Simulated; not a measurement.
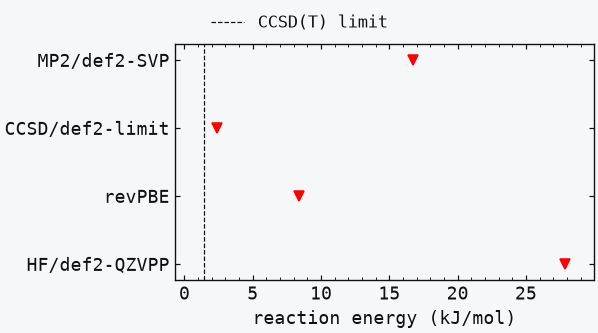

Electronic reaction energy of CH₅AlO₂S (C[O][Al]([OH])[SH]) + KH ([KH]) → CH₅AlOS (C[O][AlH][SH]) + KHO ([OH][K]) (SMILES in brackets) at several levels (functionals in def2-TZVPP unless a basis is named), isolated molecules at PBE0-D4 triple-zeta geometries, minima by their frequencies, no zero-point or thermal terms. The line is frozen-core CCSD(T) at the basis limit (MP2 extrapolated from triple and quadruple zeta, plus CCSD(T) less MP2 in a smaller set). The distance of MP2/def2-SVP to the limit includes basis error. The limit lies 16.2 kJ/mol from CCSD(T)/def2-TZVPP, so the line itself is uncertain by a part of that.

What do zero-point energy and temperature add?

Zero-point change 6.8 kJ/mol; at 298.15 K and 1 bar the CCSD(T) limit plus thermal terms gives an enthalpy of reaction of 6.6 and a free energy of 5.4 kJ/mol (harmonic PBE0-D4 modes, ideal gas).

Give the values.

```tsv
level	kJ/mol	less CCSD(T) limit
MP2/def2-SVP	16.7	15.3
CCSD/def2-limit	2.4	1.0
revPBE	8.4	7.0
HF/def2-QZVPP	27.9	26.4
CCSD(T) limit	1.4	0.0
```

Note: no scalar relativity up to krypton; outer-core shells are correlated without core-valence functions, which makes the correlated values less sure; one conformer of each flexible molecule.
